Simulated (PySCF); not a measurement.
## C5H9O (charge +1): NMR shielding calculation

- system: C5H9O, charge +1, SMILES CCCCC#[O+]
- method: GIAO BHandHLYP/pcSseg-1 NMR shielding, non-relativistic, gas phase (PySCF 2.14.0)

Some settings of this run were made unusual or wrong on purpose. The geometry comes from this level: GFN2-xTB. Figures and captions count atoms from 1; the log counts them from 0 in places.

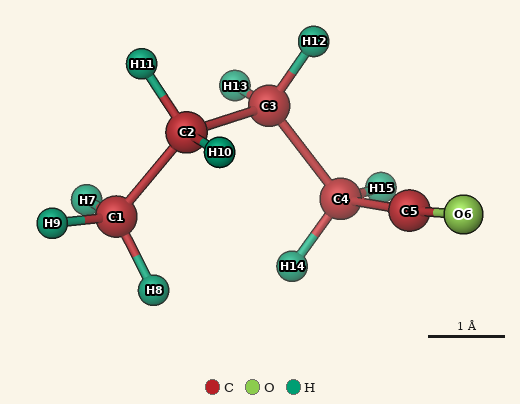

Fig. 1: The structure (ball-and-stick view, seen on its broad side; atoms are numbered from 1 in the order of the input).

### Input file
```
{"job": {"kind": "nmr", "xc": "BHandHLYP", "basis": "pcSseg-1", "pop": false, "grid": 0, "scf": {"max_cycle": 85}}, "charge": 1, "multiplicity": 1}
C      1.676189    -0.016649    -0.628330
C      0.802796     0.645971     0.429735
C     -0.328307    -0.244713     0.922875
C     -1.316610    -0.639156    -0.240400
C     -2.172669     0.400944    -0.505873
O     -2.840552     1.287856    -0.652763
H      2.020699    -0.990913    -0.291620
H      1.160101    -0.133751    -1.581257
H      2.551912     0.597432    -0.816447
H      0.411164     1.593691     0.054888
H      1.424333     0.875325     1.297585
H     -0.876387     0.237479     1.731662
H      0.078698    -1.183602     1.299902
H     -0.703384    -0.889165    -1.120750
H     -1.892396    -1.532758     0.035036
```

The first line tells a small driver script what to run in PySCF; the rest is the geometry in Å.

Command:
```bash
OMP_NUM_THREADS=1 python <driver script> task.json out
```

### The program's output
```
final grid: 12096 points
cycle   1  E = -270.5004654722  dE =  1.297e+00  |g| = 7.373e-01  |ddm| = 3.226e+00
cycle   2  E = -270.3396900923  dE =  1.608e-01  |g| = 1.260e+00  |ddm| = 1.178e+00
cycle   3  E = -270.6273361218  dE = -2.876e-01  |g| = 1.164e-01  |ddm| = 6.305e-01
cycle   4  E = -270.6299088470  dE = -2.573e-03  |g| = 4.045e-02  |ddm| = 1.056e-01
cycle   5  E = -270.6302700668  dE = -3.612e-04  |g| = 8.090e-03  |ddm| = 3.677e-02
cycle   6  E = -270.6302857724  dE = -1.571e-05  |g| = 1.974e-03  |ddm| = 7.534e-03
cycle   7  E = -270.6302868095  dE = -1.037e-06  |g| = 4.898e-04  |ddm| = 2.013e-03
cycle   8  E = -270.6302868750  dE = -6.545e-08  |g| = 1.542e-04  |ddm| = 5.725e-04
cycle   9  E = -270.6302868818  dE = -6.855e-09  |g| = 4.508e-05  |ddm| = 1.589e-04
cycle  10  E = -270.6302868826  dE = -7.590e-10  |g| = 1.076e-05  |ddm| = 5.098e-05
converged SCF energy = -270.6302868826

GIAO shielding tensors (ppm)
atom      isotropic    diamagn.    paramagn.     s11        s22        s33       span
  0 C      173.473     248.183     -74.711    158.589    173.414    188.415     29.826
  1 C      162.101     248.572     -86.471    155.122    160.384    170.797     15.676
  2 C      148.602     250.295    -101.693    127.178    153.312    165.316     38.139
  3 C      181.139     255.761     -74.622    161.392    178.365    203.660     42.268
  4 C       17.542     263.298    -245.757   -117.378   -110.537    280.540    397.918
  5 O      -19.064     396.609    -415.673   -220.360   -194.284    357.454    577.814
  6 H       30.843      29.961       0.882     26.509     28.199     37.821     11.312
  7 H       30.848      31.152      -0.304     26.035     30.349     36.160     10.125
  8 H       29.629      28.155       1.473     24.850     26.519     37.517     12.667
  9 H       30.409      32.504      -2.095     25.878     29.429     35.921     10.043
 10 H       29.396      30.074      -0.677     23.715     27.685     36.789     13.074
 11 H       28.841      31.201      -2.360     23.870     27.825     34.827     10.958
 12 H       28.958      30.995      -2.037     23.978     27.468     35.428     11.450
 13 H       27.382      29.630      -2.249     21.637     27.090     33.418     11.781
 14 H       27.973      25.935       2.038     22.285     25.416     36.217     13.933
```

### What the run reported

```json
{"quantity": "outcome", "value": "converged"}
{"quantity": "total energy", "value": "−270.630287 hartree"}
{"quantity": "HOMO", "value": "−15.45 eV"}
{"quantity": "LUMO", "value": "−6.45 eV"}
{"quantity": "isotropic shielding, C", "value": "17.5 to 181.1 ppm"}
{"quantity": "isotropic shielding, O", "value": "−19.1 ppm"}
{"quantity": "isotropic shielding, H", "value": "27.4 to 30.8 ppm"}
{"quantity": "hardware", "value": "1 CPU thread, shared host"}
{"quantity": "wall time", "value": "12 s"}
{"quantity": "peak memory", "value": "0.72 GiB"}
```

### What went wrong

Some settings of this run were drawn to be unusual or wrong; see grid = 0. It converged; results that depend on the unusual settings are not reference values.

Hardware: one thread of Arm Neoverse V1. The machine was shared with other jobs.
